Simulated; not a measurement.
C2H8NO2Y

Input

```
crystal:
  periodic: [false, false, false]
  atoms:
    - {symbol: C, position_ang: [-2.774349, 1.540277, -0.210202]}
    - {symbol: C, position_ang: [3.140665, 0.403494, -0.268470]}
    - {symbol: N, position_ang: [-0.490969, -2.614708, 0.646510]}
    - {symbol: O, position_ang: [-1.737284, 0.643985, -0.065628]}
    - {symbol: O, position_ang: [1.842354, -0.029395, -0.105068]}
    - {symbol: "Y", position_ang: [-0.109316, -0.565558, 0.124113]}
    - {symbol: H, position_ang: [-3.446752, 1.540128, 0.670369]}
    - {symbol: H, position_ang: [-3.404385, 1.304945, -1.090659]}
    - {symbol: H, position_ang: [-2.415557, 2.580748, -0.341148]}
    - {symbol: H, position_ang: [-1.398259, -3.052575, 0.806619]}
    - {symbol: H, position_ang: [0.196989, -3.354209, 0.789450]}
    - {symbol: H, position_ang: [3.371185, 0.634920, -1.327296]}
    - {symbol: H, position_ang: [3.876375, -0.356854, 0.060504]}
    - {symbol: H, position_ang: [3.349303, 1.324803, 0.310916]}
basis:
  gaussian: {orbitals: def2-SVPD}
hamiltonian: {xc: pbe0}
output: {forces: true, orbitals: {seedname: orbitals}}
```

Launched as:

```sh
dft run input.yaml --threads 2 --pin off --max-ram 6090MiB --events-out events.jsonl --progress --plain --runs-dir runs
```

Geometry: PBE0-D4/def2-SVP; core potentials replace the inner electrons of Y.

Level of theory: isolated molecule in a Gaussian basis; Kohn-Sham density functional theory, functional PBE0.

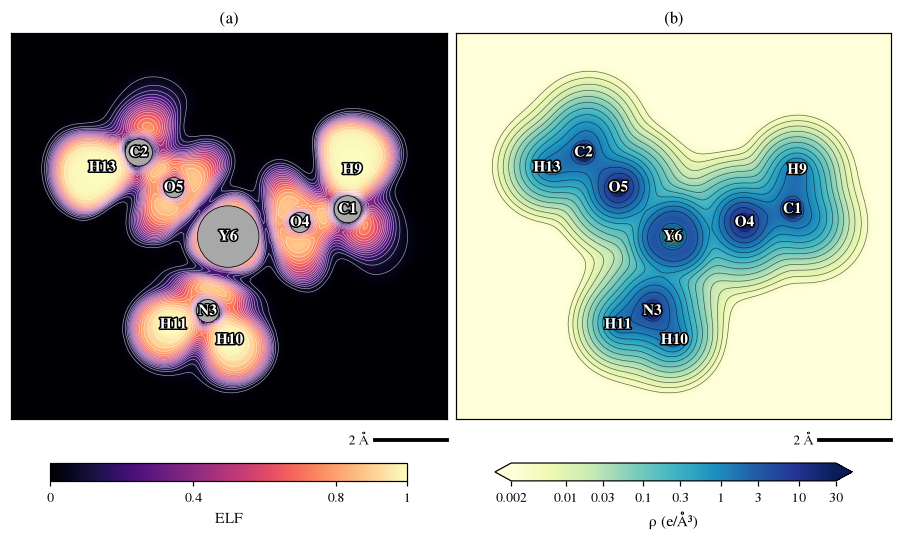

Figure 1. (a) electron localisation function; (b) electron density on the plane of atoms O4, Y6 and O5. Grey discs cover the atomic cores in the ELF map.

Q: Interpret the plot.

A:
- The plane passes through C, N, O, Y and H nuclei.
- C–O (1.38 Å): the density is about 2.2 e/Å³ at the midpoint, with its minimum of 1.8 e/Å³ about 0.5 Å from C; the ELF peaks at about 0.90 between the atoms (a polar covalent bond).
- Y–O (2.04 Å): the density is about 0.65 e/Å³ at the midpoint; the ELF peaks at about 0.85 in the valence shell of O, 0.5 Å from its nucleus, and drops to about 0.15 between the two atoms (an ionic contact with no shared pair).
- Y–N (2.15 Å): ρ is about 0.61 e/Å³ halfway; the ELF peaks at about 0.90 in the valence shell of N, 0.6 Å from its nucleus, and drops to about 0.25 between the two atoms (an ionic contact with no shared pair).
- N–H (1.02 Å): ρ is about 2.7 e/Å³ halfway; the ELF climbs to about 1 towards the hydrogen, as it does in any bond to H (an ordinary covalent bond to hydrogen).
- C–H (1.11 Å): ρ at the midpoint is about 1.9 e/Å³; the ELF climbs to about 1 towards the hydrogen (an ordinary covalent bond to hydrogen).

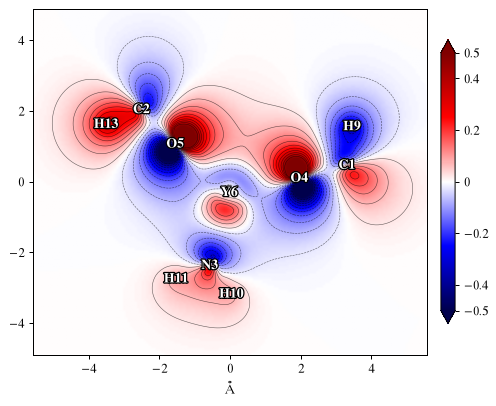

Figure 2. The HOMO−1 on the plane of atoms O4, Y6 and O5 (values in Å⁻³ᐟ²; the overall sign is arbitrary).

Q: What is the character of this orbital?

A: It lies mainly on O5 (about 30 %), O4 (about 25 %), Y6 (about 10 %), C2 (about 5 %) and C1 (about 5 %). Its energy is −7.36 eV.

Timing: the run behind this (14 atoms in its input) took 8.7 s of wall time on 2 threads of Arm Neoverse V2. The host was shared with other jobs. The program was a development build.
